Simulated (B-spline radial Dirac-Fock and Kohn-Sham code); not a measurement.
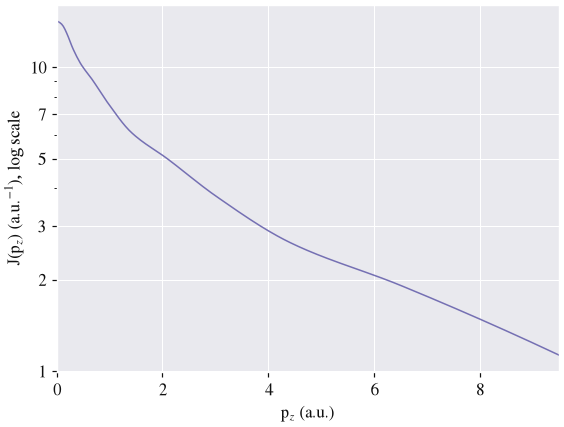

The total Compton profile J(pz). System: neutral actinium ([Rn] 6d1 7s1 7p1), which is not the ground configuration. The calculation used the impulse approximation on the Dirac–Fock momentum density (average of configuration) (a radial B-spline solver).

What is the half width at half maximum?

Answer. About 1.1 a.u.

What is the area under the whole profile, from −∞ to ∞?

Answer. 89, the number of electrons.

What is the peak value?

Answer. J(0) = 14.2 a.u.⁻¹.
